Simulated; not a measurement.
**GdO: single-point calculation**

The run: single-point calculation of GdO (F-43m, 2 atoms in the cell). Method and program: DFT PBE+U, scalar-relativistic, plane waves, PAW, Ueff = 6 eV on Gd f, spin-polarised.

Figures and captions count atoms from 1; the log counts them from 0 in places.

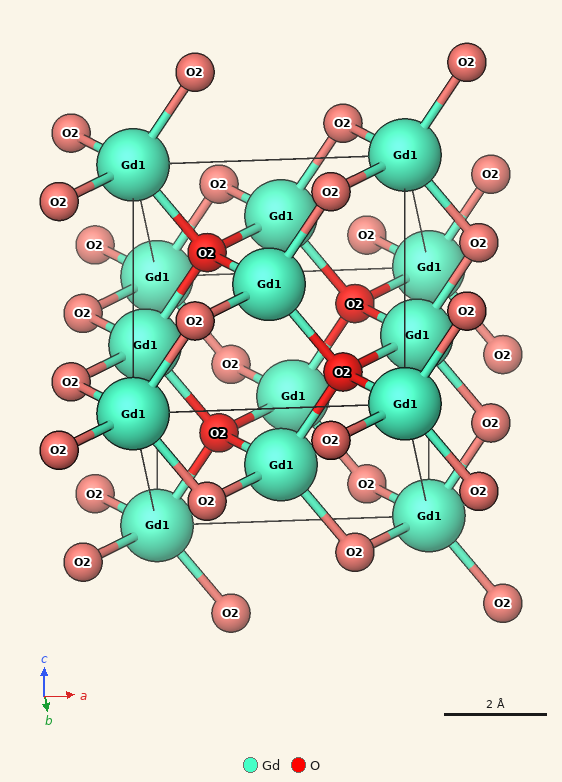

Figure 1. The structure (ball-and-stick view of the cell 4 times as large as that of the calculation, set on its symmetry axes, seen at an oblique angle; neighbours outside the cell are drawn fainter; atoms are numbered from 1 in the order of the input).

**Input**
```yaml
crystal:
  lattice:
    - [0.0, 2.7, 2.7]
    - [2.7, 0.0, 2.7]
    - [2.7, 2.7, 0.0]
  atoms:
    - { symbol: Gd, position: [0.0, 0.0, 0.0], spin: 7.0 }
    - { symbol: O, position: [0.25, 0.25, 0.25] }
basis:
  ecutwfc: 420
  ecutrho_ratio: 4
kpoints:
  mp_grid: { grid: [10, 10, 10] }
hamiltonian:
  xc: pbe
  hubbard: { sites: [{ species: Gd, l: f, u_eff: 6.0 }] }
scf:
  occupations: { method: gaussian, width: 0.05 }
  lower_state_search: "off"
output:
  forces: true
  stress: true
  eigenvalues: true
  populations: true
  hubbard: { sites: [{ species: Gd, l: f }] }
magnetization:
  spin_polarized: true
checkpoint:
  read: start.run
  write: ck
  compress: false
  write_wavefunctions: false
  write_every: 100000
```

Launch command:
```bash
dft run input.yaml --threads 4 --pin off --max-ram 9216MiB --backend cpu --events-out ev --progress --plain --runs-dir out
```

**What the program printed**
```
Gd: projections on atomic orbitals take those of the free atom [Kr 4d10] 4f7 5s2 5p6 5d1 6s2, of charge +0.00 (hamiltonian.pseudopotentials.projection_atoms); the dataset's partial waves leave at most 2.5e-4 of an orbital's norm unspanned inside its sphere
O: projections on atomic orbitals take those of the free atom [He] 2s2 2p4, of charge +0.00 (hamiltonian.pseudopotentials.projection_atoms); the dataset's partial waves leave at most 1.9e-8 of an orbital's norm unspanned inside its sphere
Engine: dft, x86_64-unknown-linux-gnu
Pseudopotentials: kind: paw
Pseudopotential: Gd, paw, valence charge 18, recommended cutoff 420 eV (normal), Gd.paw
Pseudopotential: O, paw, valence charge 6, recommended cutoff 420 eV (normal), O.paw
Functional definition: PBE
  parameter kappa = 0.804
  parameter beta = 0.06672455060314922
  exchange = pbe_x(kappa = kappa, mu = beta*pi^2/3)
  correlation = pbe_c(beta = beta)
Crystal: 2 atoms, lattice volume = 39.366 Å³
Basis set: ecut = 420 eV, 749 PW (Γ), exchange–correlation on 54×54×54 points (8 copies of the dense FFT grid, shifted against one another)
Bands: 20, of which v1, the nominal top of the filled ones, is band 12 counted from 1 (11 counted from 0)
Symmetry: 24 space group operations
Space group: F-43m (ITA 216), of the structure as read, at distance tolerance 3.4e-5 Å
Magnetic group: BNS 216.74 (UNI 1576), of the structure as read, at distance tolerance 3.4e-5 Å
k-points: 47 of 1000 (time reversal used)
Non-local potential: Gd, projectors of the file, l = 0: 3, l = 1: 2, l = 2: 2, l = 3: 3
Non-local potential: O, projectors of the file, l = 0: 2, l = 1: 2, l = 2: 1
PAW form: soft (Blöchl's): semilocal exchange-correlation on the pseudo side does not see the compensation charge
PAW one-centre angular grid: Gd, 590 points (default); XC on 64 Gauss nodes
PAW one-centre angular grid: O, 110 points (default); XC on 64 Gauss nodes
Initial density: read from a saved state, or passed on in memory by an earlier SCF of this step, an earlier step, the calling program or the single point that the run made first
Stability of the state it starts from, as read at its close in the collinear treatment: not read negative (Ritz values of 1 − χ₀K, real part plus size of imaginary part, from 0.67 to 0.78, by its mixing steps under the symmetry group of the SCF that read it); its run was given moments
Starting moments: Σ|m| = 7 μB on 1 of 2 sites; this step starts from the density that it was given
Initial wavefunctions: pseudopotential atomic-orbital guess
Functional: x = pbe(κ = 0.804, μ = 0.2195149727645171), c = pbe(β = 0.06672455060314922)
iter 1 solved again at ethr=2.39e-7 eV; its pass at ethr=3.10e-3 eV (dr2=5.74e-5 eV) is discarded
SCF iter   1: F=—  HF=-9902.335022 eV  |F-HF|=—  |Δ(HF+E_count)|=         —  Δρ=3.37e-4 (↑3.24e-4 ↓3.37e-4)  dr2=3.27e-5  dr2_m=3.29e-5  M=7.938 μB ∫|m|=7.940 μB  β_m=0.30  ethr=2.39e-7  ⟨swp⟩=3.1  Hψ=13356  notcnv=0
preconditioner: auto → Kerker (q_TF=auto, 2.512 Å⁻¹)  [metal: Δε(μ)=0.043 eV  Ē_g=15.127 eV  σ=0.050 eV  W_gap=0.40  n_scr=14 (ndim 8)  ℏωp=27.8 eV  f_vac=0.018  D(μ)=1.06/eV (n_scr^D=8)]
spin=Collinear: Kerker preconditioning applied to the charge; magnetization (m = ρ↑ − ρ↓) channel mixes plain (no charge-response kernel on spin).
SCF iter   2: F=—  HF=-9902.335059 eV  |F-HF|=—  |Δ(HF+E_count)|=   3.71e-5  Δρ=2.49e-4 (↑2.49e-4 ↓2.46e-4)  dr2=1.62e-5  dr2_m=1.95e-5  M=7.936 μB ∫|m|=7.939 μB  β_m=0.65  ethr=1.36e-7  ⟨swp⟩=1.8  Hψ=2006  notcnv=0
SCF iter   3: F=—  HF=-9902.335128 eV  |F-HF|=—  |Δ(HF+E_count)|=   6.87e-5  Δρ=9.92e-5 (↑8.75e-5 ↓9.92e-5)  dr2=7.84e-6  dr2_m=1.73e-6  M=7.932 μB ∫|m|=7.934 μB  β_m=0.69  ethr=6.73e-8  ⟨swp⟩=2.2  Hψ=2915  notcnv=0
SCF iter   4: F=—  HF=-9902.335139 eV  |F-HF|=—  |Δ(HF+E_count)|=   1.11e-5  Δρ=3.14e-5 (↑3.14e-5 ↓3.01e-5)  dr2=2.19e-6  dr2_m=6.37e-8  M=7.929 μB ∫|m|=7.931 μB  β_m=0.84  ethr=3.27e-8  ⟨swp⟩=2.7  Hψ=2726  notcnv=0
SCF iter   5: F=-9902.335140 eV  HF=-9902.335140 eV  |F-HF|=3.57e-7  |Δ(HF+E_count)|=   8.26e-7  Δρ=1.90e-5 (↑1.68e-5 ↓1.90e-5)  dr2=7.38e-8  dr2_m=9.35e-8  M=7.928 μB ∫|m|=7.930 μB  ethr=4.17e-10  ⟨swp⟩=4.4  Hψ=9288  notcnv=0
SCF 1 converged in 5 iterations: F = -9902.335140 eV  dr2 = 7.38e-8
  greatest PAW one-centre occupation: 0.999 electrons in one spin orbital (limit 2), on the Gd atom at site 0 (counted from 0), in its partial waves of l = 0
```

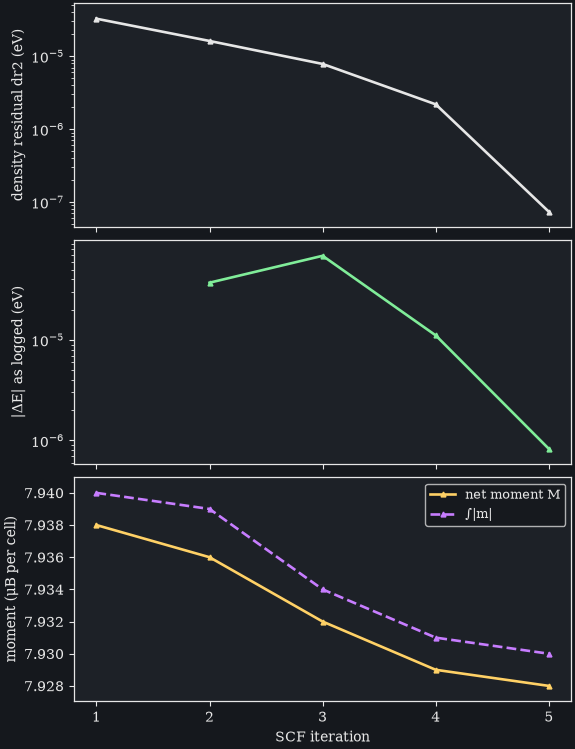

Figure 2. Convergence of the self-consistent field: density residual dr2, size of the energy change and magnetic moment against the SCF iteration. The residual falls at every step. The net moment stays at 7.9 μB per cell.

```
SCF converged after 5 iterations
Magnetization: 7.9275 μB (15.9638 up, 8.0362 down)
Absolute magnetization: 7.9300 μB (∫|ρ↑−ρ↓|, with the PAW one-centre terms)
Spin contamination: 0.0096 ħ² per cell (⟨S²⟩ above its minimum at these occupations)
Per-site moments (μB) at R_I (Å): [(7.016987323386777, 0.9645357934649187), (0.01865230698128298, 0.9645357934649187)]
Free energy (F): -9902.335140 eV
Harris-Foulkes:  -9902.335140 eV  (|F-HF|=3.57e-7)
Internal energy: -9902.333566 eV  (E = F + TS)
E sigma→0 (E₀):  -9902.334353 eV
Entropy (-TS):   -0.001574 eV (-0.787 meV/atom)
Fermi energy:    12.505876 eV
--- Per-component energies (eV) ---
  E_band       = -52.369550
  E_kinetic    = 580.343781
  E_local      = -2480.942804  (includes V_loc(G=0)·N_el)
  E_nonlocal   = 332.872751
  E_hartree    = 1011.258130
  E_xc         = -309.097785
  E_vxc        = -349.667886  (∫ρ·V_xc dr)
  E_hubbard    = 0.090351  (on-site DFT+U / exact-exchange correction)
  E_vhub       = -20.883227  (the Hubbard potential's part of the band-sum identity)
  E_paw        = -6605.228922  (= ΣΔE_a)
  E_vpaw       = -136.615770  (= ΣTr[D̂ρ^β])
  E_aug_tail   = 0.002420  (compensation charges beyond the density's cutoff)
  E_ewald      = -2431.631488
  E_smearing   = -0.001574  (= −TS)
  E_closure    = 0.000000  (closes the sum)
  Σ components = -9902.335140   (vs F -9902.335140, Δ=0.00e0)
--- Forces (eV/Å), atoms counted from 1 ---
  atom   1  Gd     0.00000000    -0.00000000    -0.00000000
  atom   2  O     -0.00000000     0.00000000    -0.00000000
  max |Σ_I F_I| component: 1.48e-16 eV/Å
--- Stress (GPa, compression-positive) ---
       -0.175448       0.000000      -0.000000
       -0.000000      -0.175448      -0.000000
       -0.000000      -0.000000      -0.175448
  P = ⅓ Tr σ = -0.1754 GPa (-1.754 kbar)
--- Band table (eV; the first three rows and the last of 94) ---
  k-point 0 ↑: bands = ["-33.5203", "-10.7280", "-10.7280", "-10.7280", "-6.9464", "3.7787", "3.7787", "3.7787", "3.9046", "3.9309", "3.9309", "3.9309", "6.8783", "6.8783", "6.8783", "10.0979", "14.8667", "14.8667", "16.8176", "16.8176"]
  k-point 1 ↑: bands = ["-33.5169", "-10.8244", "-10.7352", "-10.7352", "-6.8568", "3.7790", "3.7846", "3.7846", "3.9125", "3.9217", "3.9217", "3.9312", "6.7657", "6.9281", "6.9281", "10.5029", "14.6886", "14.6886", "16.5890", "17.0264"]
  k-point 2 ↑: bands = ["-33.5079", "-11.0560", "-10.7539", "-10.7539", "-6.6477", "3.7830", "3.7976", "3.7976", "3.9019", "3.9019", "3.9251", "3.9319", "6.6424", "7.0486", "7.0486", "11.4067", "14.4394", "14.4394", "16.0962", "17.3185"]
  k-point 46 ↓: bands = ["-30.2516", "-9.7450", "-8.6519", "-8.5398", "-5.2739", "7.0526", "7.5647", "8.0951", "13.4235", "13.8586", "15.1127", "15.1211", "15.2157", "15.2586", "15.2918", "15.3339", "15.4387", "16.8966", "18.0892", "19.2825"]
Occupation matrices written to [file]
--- Löwdin populations: 2 sites ---
  site symbol       q [e]    m [muB]
     0     Gd     17.2721     7.8349
     1      O      6.6326     0.0291
  spilling = 0.003971 (of n_electrons = 24.000000)
--- Occupation matrices: 1 shell (run DFT+U table (all-electron-ortho-atomic); ε = 2.00e-2, under-converged) ---
  Gd0 f_4F: site group Td (-43m)
  Gd0 f_4F up     Tr n = 6.9955  λ = 0.998 0.999 0.999 0.999 1.000 1.000 1.000  [7× z3 0.14 (T1 0.43) T1(0.43)]
  Gd0 f_4F dn     Tr n = 0.0258  λ = 0.003 0.003 0.003 0.003 0.003 0.003 0.008  [7× z3 0.14 (T1 0.43) T1(0.43)]
  Tr n, λ and their labels are of the run-group-symmetrised matrices; stabiliser: 24 of 48 elements of G0×{1,Θ} (closed), max defect 3.7e-15 at τ = 1.2e-2
```

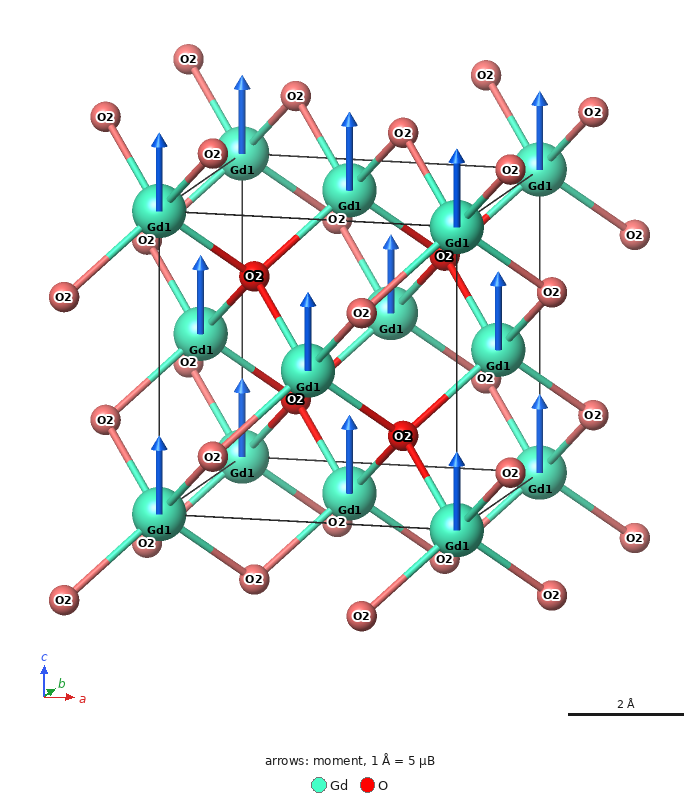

Figure 3. Magnetic moments of the sites as blue arrows (ball-and-stick view of the cell 4 times as large as that of the calculation, set on its symmetry axes, seen slightly off an axis; neighbours outside the cell are drawn fainter; atoms are numbered from 1 in the order of the input); small moments hardly show. The run is collinear, so the axis drawn is arbitrary. Site moments: Gd1 (7.02 μB). They are counted near the atoms and needn't add up to the moment of the cell.

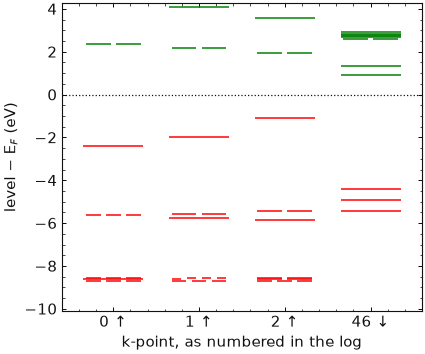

Figure 4. Kohn–Sham levels near the Fermi level (dotted) at the few k-points that the log prints; levels within 0.02 eV of each other stand side by side. The system is metallic on the full mesh.

**Key numbers**

- outcome: converged
- space group (tolerance 0.01 Å): F-43m (216)
- electrons treated: 24
- free energy: −9902.3351 eV
- Fermi energy: 12.506 eV
- gap on the k-point mesh: none (metallic)
- net moment of the cell: 7.93 μB
- integrated absolute moment: 7.93 μB
- pressure: −0.18 GPa
- largest force (length of the vector): under 0.001 eV/Å
- hardware: 4 threads of Intel Xeon @ 2.50GHz (Skylake/Cascade Lake), 189 GiB of memory available, shared host
- wall time: 6.6 s (CPU time 20 s)
- peak memory: 0.45 GiB

The program warns: the state was not tested for a lower one. DFT+U on an f shell has many self-consistent states, and spin–orbit coupling is left out here.
